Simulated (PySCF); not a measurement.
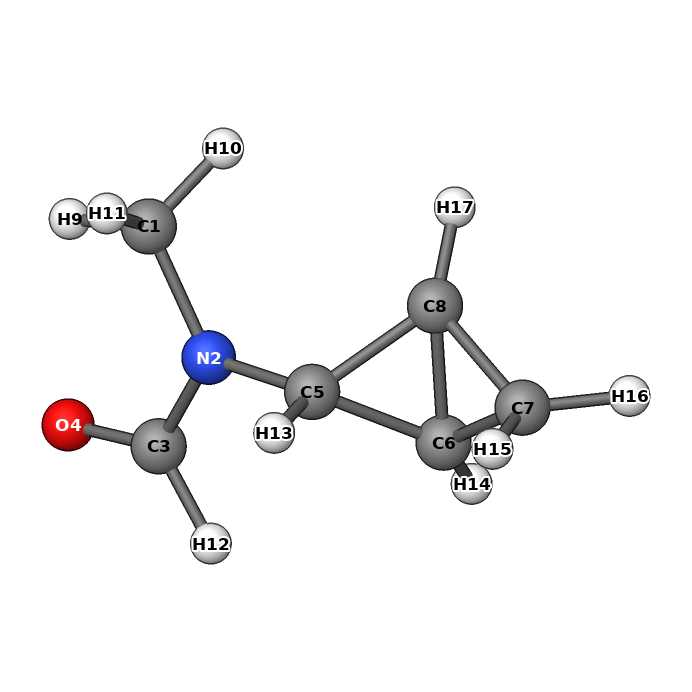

The questions are on isotropic NMR shieldings of the C atoms. Geometry: an image of a reaction path computed with GFN2-xTB, not a minimum. Level of theory: GIAO PBE0/pcSseg-1 NMR shielding, non-relativistic, gas phase (PySCF 2.14.0).

Give the isotropic NMR shieldings of the C atoms atom by atom.

```tsv
atom	σ (ppm)
C1	156.4
C3	23.4
C5	133.2
C6	179.5
C7	165.5
C8	182.6
```

Cost: the PBE0/pcSseg-1 NMR shielding run behind this (17 atoms in its input) took 38 s of wall time on one thread of Arm Neoverse N1, with a peak memory of 0.85 GiB. The host was shared with other jobs.
